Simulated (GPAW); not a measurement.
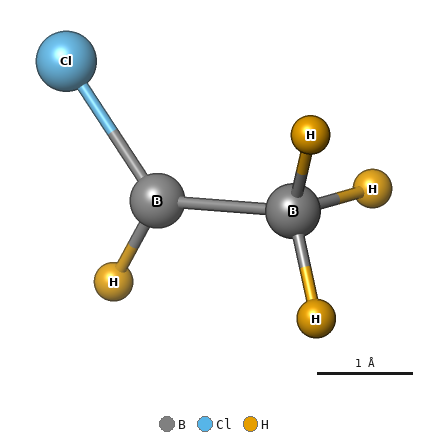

The input geometry (ball-and-stick view, seen at a tilt).

**Property calculation, with input and output: B$_{2}$H$_{4}$Cl (charge −1)**

System: B$_{2}$H$_{4}$Cl, charge −1.
Method: OLYP/dzp, RKS, scalar-relativistic datasets (GPAW 26.7.0).

Some settings of this run were made unusual or wrong on purpose. The geometry comes from this level: GFN2-xTB.

## Input file (molecule.py)
```python
from ase import Atoms
from gpaw import GPAW, setup_paths
from gpaw.atom.configurations import parameters
from gpaw.atom.generator import Generator

# Atomic positions
mol = Atoms("BBClHHHH",
    positions=[[ -0.652560,   0.420920,  -0.048340],
               [  0.833980,  -0.327180,   0.003960],
               [  1.421600,  -1.344170,   1.322400],
               [ -1.345000,  -0.438940,  -0.612090],
               [ -0.679840,   1.406970,  -0.776110],
               [ -1.193070,   0.683960,   1.014550],
               [  1.614890,  -0.401560,  -0.904370]])
mol.center(vacuum=6.0)

# No datasets are shipped for this functional: make them
for symbol in ["B", "Cl", "H"]:
    Generator(symbol, xcname="GGA_X_OPTX+GGA_C_LYP", scalarrel=True, nofiles=True, txt=None).run(**parameters[symbol])
setup_paths.insert(0, ".")

# Ground state
gpaw_calc = GPAW(mode="lcao",
                 basis="dzp",
                 h=0.2,
                 xc="GGA_X_OPTX+GGA_C_LYP",
                 charge=-1,
                 occupations={"name": "fermi-dirac", "width": 2.0},
                 maxiter=51,
                 txt="-")
mol.calc = gpaw_calc

energy = mol.get_potential_energy()
print(f"Energy: {energy:.5f} eV")
forces = mol.get_forces()
print("Forces (eV/Ang)")
for symbol, f in zip(mol.symbols, forces):
    print(f'{symbol:2} {f[0]:9.4f} {f[1]:9.4f} {f[2]:9.4f}')
homo, lumo = gpaw_calc.get_homo_lumo()
print(f"HOMO = {homo:.3f} eV")
print(f"LUMO                    {lumo:.3f} eV")
print(f"Gap                     {lumo - homo:.3f} eV")
```

Hardware: 1 thread of Arm Neoverse V2, 24 GiB of memory available, shared host.

Command:
```bash
python3 -u molecule.py | tee molecule.out
```

## What the program printed
```
__  _  _
 | _ |_)|_||  |
 |__||  | ||/\| - 26.7.0

units:  Angstrom and eV
cores:  1
OpenMP: False

Versions:
  Python: 3.12.14
  ASE:    3.29.0
  Numpy:  2.5.5
  Scipy:  1.18.1
  Libxc:  7.0.0

        _gpaw.cpython-312-aarch64-linux-gnu.so

Input parameters:
  mode=LCAO(),
  basis={'default': 'dzp'},
  charge=-1,
  h=0.2,
  maxiter=51,
  occupations=Occupations(name='fermi-dirac', width=2.0),
  xc=XC(name='GGA_X_OPTX+GGA_C_LYP')
          .------------------------------------.
         /|                                    |
        / |                                    |
       /  |                                    |
      /   |                                    |
     /    |                                    |
    /     |                                    |
   /      |                                    |
  /       |                                    |
 *        |                                    |
 |        |                                    |
 |        |                                    |
 |        |          H                         |
 |        |           BH  Cl                   |
 |        |         H                          |
 |        |                H                   |
 |        |                                    |
 |        .------------------------------------.
 |       /                                    /
 |      /                                    /
 |     /                                    /
 |    /                                    /
 |   /                                    /
 |  /                                    /
 | /                                    /
 |/                                    /
 *------------------------------------*

Atoms  # Å, Bohr magnetons
|   | symbol |        x |        y |        z |    initial magnetic moments |
|---|--------|----------|----------|----------|-----------------------------|
| 0 |      B | 6.692440 | 7.765090 | 6.856030 | ( 0.0000,  0.0000,  0.0000) |
| 1 |      B | 8.178980 | 7.016990 | 6.908330 | ( 0.0000,  0.0000,  0.0000) |
| 2 |     Cl | 8.766600 | 6.000000 | 8.226770 | ( 0.0000,  0.0000,  0.0000) |
| 3 |      H | 6.000000 | 6.905230 | 6.292280 | ( 0.0000,  0.0000,  0.0000) |
| 4 |      H | 6.665160 | 8.751140 | 6.128260 | ( 0.0000,  0.0000,  0.0000) |
| 5 |      H | 6.151930 | 8.028130 | 7.918920 | ( 0.0000,  0.0000,  0.0000) |
| 6 |      H | 8.959890 | 6.942610 | 6.000000 | ( 0.0000,  0.0000,  0.0000) |

Unit cell  # Å
| periodic |         x |         y |         z |   lengths |    angles |
|----------|-----------|-----------|-----------|-----------|-----------|
|       no | 14.959890 |  0.000000 |  0.000000 | 14.959890 | 90.000000 |
|       no |  0.000000 | 14.751140 |  0.000000 | 14.751140 | 90.000000 |
|       no |  0.000000 |  0.000000 | 14.226770 | 14.226770 | 90.000000 |

Number of symmetries: 1
Symmetry operations  # r_c * U_cc + t_c -> r_c
|   | kind |            matrix            |
|---|------|------------------------------|
| 0 |  E   |  1, 0, 0,  0, 1, 0,  0, 0, 1 |

BZ-sampling:
  Number of BZ points: 1
  Number of IBZ points: 1

  Monkhorst-Pack size: [1, 1, 1]
  Monkhorst-Pack shift: [0, 0, 0]

K-points  # in reciprocal-cell coordinates
|   |                                coordinates |     weight |
|---|--------------------------------------------|------------|
| 0 | (  0.00000000,   0.00000000,   0.00000000) | 1.00000000 |

basis functions: 59
Spin-components: 1 (collinear spins)
Bands:           15
Projectors:      27
Spin-degeneracy: 2
Datatype:        <class 'float'>

  Storage: CPU
  Wave functions: 7_080 bytes (7_080 per core)

Parallelization:
  kpt:    1
  domain: 1
  band:   1

Density:
  Valence electrons: 17.0
  Components: 1
  Grid points: [76 72 72]
  Charge: -1.0  # |e|

Potential:
  Grid points: [76 72 72]

species:
  B:
    name:    Boron
    Z:       5.0
    valence: 3
    core:    2
    charge:  0.0  # [|e|]
    file:    B.GGA_X_OPTX+GGA_C_LYP
    compensation charges:
      type: gauss
      rc: 0.20  # [Å]
      lmax: 2
    cutoffs:
      filter: 1.14  # [Å]
      core: 1.38  # [Å]
    projectors
    | kind |    occ | energy [eV] | rcut [Å] |
    |------|--------|-------------|----------|
    |   2s |  2.000 |      -9.414 |    0.635 |
    |   2p |  1.000 |      -3.456 |    0.635 |
    |    s |        |      17.797 |    0.635 |
    |    p |        |      23.755 |    0.635 |
    |    d |        |       0.000 |    0.635 |

    LCAO basis set for B:
      Name: dzp
      File: B.dzp.basis.gz
      Number of radial functions: 5
      Number of spherical harmonics: 13
        l=0, rc=6.6719 Bohr: 2s-sz confined orbital
        l=1, rc=8.2188 Bohr: 2p-sz confined orbital
        l=0, rc=3.7500 Bohr: 2s-dz split-valence wave
        l=1, rc=4.6094 Bohr: 2p-dz split-valence wave
        l=2, rc=8.2188 Bohr: d-type Gaussian polarization
      Number of RI-basis functions 0

  Cl:
    name:    Chlorine
    Z:       17.0
    valence: 7
    core:    10
    charge:  0.0  # [|e|]
    file:    Cl.GGA_X_OPTX+GGA_C_LYP
    compensation charges:
      type: gauss
      rc: 0.25  # [Å]
      lmax: 2
    cutoffs:
      filter: 1.40  # [Å]
      core: 1.49  # [Å]
    projectors
    | kind |    occ | energy [eV] | rcut [Å] |
    |------|--------|-------------|----------|
    |   3s |  2.000 |     -20.669 |    0.794 |
    |   3p |  5.000 |      -8.522 |    0.794 |
    |    s |        |       6.543 |    0.794 |
    |    p |        |      18.689 |    0.794 |
    |    d |        |       0.000 |    0.794 |

    LCAO basis set for Cl:
      Name: dzp
      File: Cl.dzp.basis.gz
      Number of radial functions: 5
      Number of spherical harmonics: 13
        l=0, rc=5.1719 Bohr: 3s-sz confined orbital
        l=1, rc=6.2656 Bohr: 3p-sz confined orbital
        l=0, rc=2.8281 Bohr: 3s-dz split-valence wave
        l=1, rc=3.5156 Bohr: 3p-dz split-valence wave
        l=2, rc=6.2656 Bohr: d-type Gaussian polarization
      Number of RI-basis functions 0

  H:
    name:    Hydrogen
    Z:       1.0
    valence: 1
    core:    0
    charge:  0.0  # [|e|]
    file:    H.GGA_X_OPTX+GGA_C_LYP
    compensation charges:
      type: gauss
      rc: 0.15  # [Å]
      lmax: 2
    cutoffs:
      filter: 0.85  # [Å]
      core: 0.53  # [Å]
    projectors
    | kind |    occ | energy [eV] | rcut [Å] |
    |------|--------|-------------|----------|
    |   1s |  1.000 |      -6.487 |    0.476 |
    |    s |        |      20.724 |    0.476 |
    |    p |        |       0.000 |    0.476 |

    LCAO basis set for H:
      Name: dzp
      File: H.dzp.basis.gz
      Number of radial functions: 3
      Number of spherical harmonics: 5
        l=0, rc=6.4219 Bohr: 1s-sz confined orbital
        l=0, rc=3.6094 Bohr: 1s-dz split-valence wave
        l=1, rc=6.4219 Bohr: p-type Gaussian polarization
      Number of RI-basis functions 0

Reference energy: -13952.577766  # eV

eigensolver:
  <gpaw.new.lcao.eigensolver.LCAOEigensolver object at 0xf7904fa159a0>
density mixing:
  MSR1-Mixer
  Pratt-step length: 0.05
  Maximum mixing coefficient: 0.75
  Old densities: 10
  SVD Regularization: 0.005
  Good broyden scale: 1.0
  Trust region scale: 1.0
  Backstep threshold: 4.0
  History deletion threshold: 6.0
  Fourier metric: weight=20.0, sigma=0.015

occupation numbers:
  Fermi-Dirac:
    width: 2.0000  # eV

FastPoissonSolver using
    Stencil: 6*3+1=19 point O(h^6) finite-difference Laplacian
    FFT axes: []
    FST axes: [np.int64(1), np.int64(2), np.int64(0)]

xc functional:
  name: GGA_X_OPTX+GGA_C_LYP with 2 nearest neighbor stencil
interpolation: tri-quintic # 5. degree polynomial

          .------------------------------------.
         /|                                    |
        / |                                    |
       /  |                                    |
      /   |                                    |
     /    |                                    |
    /     |                                    |
   /      |                                    |
  /       |                                    |
 *        |                                    |
 |        |                                    |
 |        |                                    |
 |        |          H                         |
 |        |           BH  Cl                   |
 |        |         H                          |
 |        |                H                   |
 |        |                                    |
 |        .------------------------------------.
 |       /                                    /
 |      /                                    /
 |     /                                    /
 |    /                                    /
 |   /                                    /
 |  /                                    /
 | /                                    /
 |/                                    /
 *------------------------------------*

Atoms  # Å, Bohr magnetons
|   | symbol |        x |        y |        z |    initial magnetic moments |
|---|--------|----------|----------|----------|-----------------------------|
| 0 |      B | 6.692440 | 7.765090 | 6.856030 | ( 0.0000,  0.0000,  0.0000) |
| 1 |      B | 8.178980 | 7.016990 | 6.908330 | ( 0.0000,  0.0000,  0.0000) |
| 2 |     Cl | 8.766600 | 6.000000 | 8.226770 | ( 0.0000,  0.0000,  0.0000) |
| 3 |      H | 6.000000 | 6.905230 | 6.292280 | ( 0.0000,  0.0000,  0.0000) |
| 4 |      H | 6.665160 | 8.751140 | 6.128260 | ( 0.0000,  0.0000,  0.0000) |
| 5 |      H | 6.151930 | 8.028130 | 7.918920 | ( 0.0000,  0.0000,  0.0000) |
| 6 |      H | 8.959890 | 6.942610 | 6.000000 | ( 0.0000,  0.0000,  0.0000) |

Unit cell  # Å
| periodic |         x |         y |         z |   lengths |    angles |
|----------|-----------|-----------|-----------|-----------|-----------|
|       no | 14.959890 |  0.000000 |  0.000000 | 14.959890 | 90.000000 |
|       no |  0.000000 | 14.751140 |  0.000000 | 14.751140 | 90.000000 |
|       no |  0.000000 |  0.000000 | 14.226770 | 14.226770 | 90.000000 |

Number of symmetries: 1
Symmetry operations  # r_c * U_cc + t_c -> r_c
|   | kind |            matrix            |
|---|------|------------------------------|
| 0 |  E   |  1, 0, 0,  0, 1, 0,  0, 0, 1 |

BZ-sampling:
  Number of BZ points: 1
  Number of IBZ points: 1

  Monkhorst-Pack size: [1, 1, 1]
  Monkhorst-Pack shift: [0, 0, 0]

K-points  # in reciprocal-cell coordinates
|   |                                coordinates |     weight |
|---|--------------------------------------------|------------|
| 0 | (  0.00000000,   0.00000000,   0.00000000) | 1.00000000 |

basis functions: 59
Spin-components: 1 (collinear spins)
Bands:           15
Projectors:      27
Spin-degeneracy: 2
Datatype:        <class 'float'>

  Storage: CPU
  Wave functions: 7_080 bytes (7_080 per core)

Parallelization:
  kpt:    1
  domain: 1
  band:   1

Density:
  Valence electrons: 17.0
  Components: 1
  Grid points: [76 72 72]
  Charge: -1.0  # |e|

Potential:
  Grid points: [76 72 72]

species:
  B:
    name:    Boron
    Z:       5.0
    valence: 3
    core:    2
    charge:  0.0  # [|e|]
    file:    B.GGA_X_OPTX+GGA_C_LYP
    compensation charges:
      type: gauss
      rc: 0.20  # [Å]
      lmax: 2
    cutoffs:
      filter: 1.14  # [Å]
      core: 1.38  # [Å]
    projectors
    | kind |    occ | energy [eV] | rcut [Å] |
    |------|--------|-------------|----------|
    |   2s |  2.000 |      -9.414 |    0.635 |
    |   2p |  1.000 |      -3.456 |    0.635 |
    |    s |        |      17.797 |    0.635 |
    |    p |        |      23.755 |    0.635 |
    |    d |        |       0.000 |    0.635 |

    LCAO basis set for B:
      Name: dzp
      File: B.dzp.basis.gz
      Number of radial functions: 5
      Number of spherical harmonics: 13
        l=0, rc=6.6719 Bohr: 2s-sz confined orbital
        l=1, rc=8.2188 Bohr: 2p-sz confined orbital
        l=0, rc=3.7500 Bohr: 2s-dz split-valence wave
        l=1, rc=4.6094 Bohr: 2p-dz split-valence wave
        l=2, rc=8.2188 Bohr: d-type Gaussian polarization
      Number of RI-basis functions 0

  Cl:
    name:    Chlorine
    Z:       17.0
    valence: 7
    core:    10
    charge:  0.0  # [|e|]
    file:    Cl.GGA_X_OPTX+GGA_C_LYP
    compensation charges:
      type: gauss
      rc: 0.25  # [Å]
      lmax: 2
    cutoffs:
      filter: 1.40  # [Å]
      core: 1.49  # [Å]
    projectors
    | kind |    occ | energy [eV] | rcut [Å] |
    |------|--------|-------------|----------|
    |   3s |  2.000 |     -20.669 |    0.794 |
    |   3p |  5.000 |      -8.522 |    0.794 |
    |    s |        |       6.543 |    0.794 |
    |    p |        |      18.689 |    0.794 |
    |    d |        |       0.000 |    0.794 |

    LCAO basis set for Cl:
      Name: dzp
      File: Cl.dzp.basis.gz
      Number of radial functions: 5
      Number of spherical harmonics: 13
        l=0, rc=5.1719 Bohr: 3s-sz confined orbital
        l=1, rc=6.2656 Bohr: 3p-sz confined orbital
        l=0, rc=2.8281 Bohr: 3s-dz split-valence wave
        l=1, rc=3.5156 Bohr: 3p-dz split-valence wave
        l=2, rc=6.2656 Bohr: d-type Gaussian polarization
      Number of RI-basis functions 0

  H:
    name:    Hydrogen
    Z:       1.0
    valence: 1
    core:    0
    charge:  0.0  # [|e|]
    file:    H.GGA_X_OPTX+GGA_C_LYP
    compensation charges:
      type: gauss
      rc: 0.15  # [Å]
      lmax: 2
    cutoffs:
      filter: 0.85  # [Å]
      core: 0.53  # [Å]
    projectors
    | kind |    occ | energy [eV] | rcut [Å] |
    |------|--------|-------------|----------|
    |   1s |  1.000 |      -6.487 |    0.476 |
    |    s |        |      20.724 |    0.476 |
    |    p |        |       0.000 |    0.476 |

    LCAO basis set for H:
      Name: dzp
      File: H.dzp.basis.gz
      Number of radial functions: 3
      Number of spherical harmonics: 5
        l=0, rc=6.4219 Bohr: 1s-sz confined orbital
        l=0, rc=3.6094 Bohr: 1s-dz split-valence wave
        l=1, rc=6.4219 Bohr: p-type Gaussian polarization
      Number of RI-basis functions 0

Reference energy: -13952.577766  # eV

eigensolver:
  <gpaw.new.lcao.eigensolver.LCAOEigensolver object at 0xf7904f8d59a0>
density mixing:
  MSR1-Mixer
  Pratt-step length: 0.05
  Maximum mixing coefficient: 0.75
  Old densities: 10
  SVD Regularization: 0.005
  Good broyden scale: 1.0
  Trust region scale: 1.0
  Backstep threshold: 4.0
  History deletion threshold: 6.0
  Fourier metric: weight=20.0, sigma=0.015

occupation numbers:
  Fermi-Dirac:
    width: 2.0000  # eV

FastPoissonSolver using
    Stencil: 6*3+1=19 point O(h^6) finite-difference Laplacian
    FFT axes: []
    FST axes: [np.int64(1), np.int64(2), np.int64(0)]

xc functional:
  name: GGA_X_OPTX+GGA_C_LYP with 2 nearest neighbor stencil
interpolation: tri-quintic # 5. degree polynomial

Initialization done in: 5.574 s

convergence criteria:
- Maximum [total energy] change in last 3 cyles: 0.0005 eV / valence electron
- Maximum integral of absolute [dens]ity change: 0.0001 electrons / valence electron
- Maximum integral of absolute [eigenst]ate change: 4e-08 eV^2 / valence electron
maximum number of iterations: 51

SCF iterations
|iter     |     time |      energy | eigst |  dens |
|---------|----------|-------------|-------|-------|
|iter:   1| 00:00:05 |  -26.641178 |      c|       |
|iter:   2| 00:00:06 |  -26.506158 |      c| -0.95 |
|iter:   3| 00:00:07 |  -26.106356 |      c| -0.99 |
|iter:   4| 00:00:08 |  -26.082189 |      c| -1.47 |
|iter:   5| 00:00:08 |  -26.081796 |      c| -2.02 |
|iter:   6| 00:00:09 |  -26.086192c|      c| -2.70 |
|iter:   7| 00:00:10 |  -26.086210c|      c| -3.14 |
|iter:   8| 00:00:11 |  -26.086548c|      c| -3.61 |
|iter:   9| 00:00:12 |  -26.086605c|      c| -4.31c|

Converged in 9 steps
SCF loop duration: 6.107 s (0.679 s/step)
Energy contributions relative to reference atoms: (reference = -13952.577766)

Energy contributions:
  Kinetic:          43.642687
  Coulomb:         -32.575729
  Zero:              0.134292
  External:          0.000000
  Xc:              -30.563105
  Entropy:         -13.449501
  Spinorbit:         0.000000
  ----------------------------
  Free energy:     -32.811356
  Extrapolated:    -26.086605

dipole moment: (-7.364852, -7.401422, -6.902618)  # |e|*Ang

Fermi level: 2.751
Eigenvalues  # (at kpt = [0.000, 0.000, 0.000])
| band index |      eig [eV] | occ [0-2] |
|------------|---------------|-----------|
|          0 |       -15.570 |     2.000 |
|          1 |        -7.304 |     1.987 |
|          2 |        -5.790 |     1.972 |
|          3 |        -3.834 |     1.928 |
|          4 |        -3.144 |     1.900 |
|          5 |        -2.558 |     1.869 |
|          6 |        -1.702 |     1.805 |
|          7 |        -1.532 |     1.790 |
|          8 |        -0.276 |     1.639 |
|          9 |         4.146 |     0.665 |
|         10 |         7.912 |     0.141 |
|         11 |         8.589 |     0.102 |
|         12 |         8.768 |     0.094 |
|         13 |         9.424 |     0.069 |
|         14 |        10.619 |     0.038 |

Gap: 4.421 eV
Transition (v -> c):
  (s=0, k=0, n=8, [0.00, 0.00, 0.00]) -> (s=0, k=0, n=9, [0.00, 0.00, 0.00])
No difference between direct/indirect transitions
vacuum-level: 0.000  # V
Energy: -26.08661 eV

Forces  # eV/Ang
|        x |        y |        z |
|----------|----------|----------|
| -0.14086 |  0.12121 | -0.01856 |  # B    0
| -0.19945 |  1.15699 | -1.16486 |  # B    1
|  0.96967 | -1.86781 |  2.56137 |  # Cl   2
| -0.94391 | -0.81281 | -0.61937 |  # H    3
| -0.04939 |  1.07865 | -0.77158 |  # H    4
| -0.57486 |  0.31625 |  1.25485 |  # H    5
|  0.91300 |  0.03566 | -1.27191 |  # H    6

Force computation time: 0.174  # s
Forces (eV/Ang)
B    -0.1409    0.1212   -0.0186
B    -0.1995    1.1570   -1.1649
Cl    0.9697   -1.8678    2.5614
H    -0.9439   -0.8128   -0.6194
H    -0.0494    1.0787   -0.7716
H    -0.5749    0.3163    1.2549
H     0.9130    0.0357   -1.2719
HOMO = -0.276 eV
LUMO                    4.146 eV
Gap                     4.421 eV
```

## Outcome

| quantity | value |
| --- | --- |
| outcome | converged |
| energy relative to the program's reference atoms | −26.0866 eV |
| basis functions | 59 |
| largest force | 3.315 eV/Å |
| HOMO | −0.28 eV |
| LUMO | 4.15 eV |
| wall time | 13 s |
| peak memory | 0.98 GiB |

Some settings of this run were drawn to be unusual or wrong (smear set to fermi-dirac; width set to 2.0). It converged; results that depend on the unusual settings are not reference values. Further notes kept with the run: fractional occupations; datasets made with stock radii, not tested.
